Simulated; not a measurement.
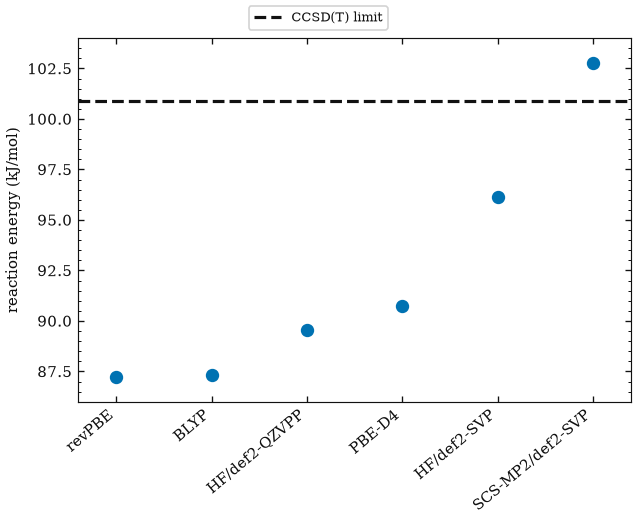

Electronic reaction energy of C₂H₆ClGeN (C[N](C)[Ge][Cl]) [singlet] + MgSiH₄O ([MgH][O][SiH3]) → GeSiH₃OCl ([SiH3][O][Ge][Cl]) [singlet] + C₂H₇MgN (C[N](C)[MgH]) (SMILES in brackets) at several levels (functionals in def2-TZVPP unless a basis is named), isolated molecules at PBE0-D4 triple-zeta geometries, minima by their frequencies, no zero-point or thermal terms. The line is frozen-core CCSD(T) at the basis limit (MP2 extrapolated from triple and quadruple zeta, plus CCSD(T) less MP2 in a smaller set). No dispersion term is added to revPBE and BLYP. The distance of HF/def2-SVP and SCS-MP2/def2-SVP to the limit includes basis error.

Which level comes closest to the line (CCSD(T) limit), and which misses most?

Answer. Closest SCS-MP2/def2-SVP (102.8 kJ/mol), against 100.9 kJ/mol; farthest revPBE (87.2 kJ/mol).

Give the values.

Answer.
```
           level  kJ/mol  less CCSD(T) limit
          revPBE    87.2               −13.7
            BLYP    87.3               −13.6
   HF/def2-QZVPP    89.6               −11.3
          PBE-D4    90.7               −10.2
     HF/def2-SVP    96.1                −4.8
SCS-MP2/def2-SVP   102.8                 1.9
   CCSD(T) limit   100.9                 0.0
```

Known limits of this run: no scalar relativity up to krypton; outer-core shells are correlated without core-valence functions, which makes the correlated values less sure; one conformer of each flexible molecule.
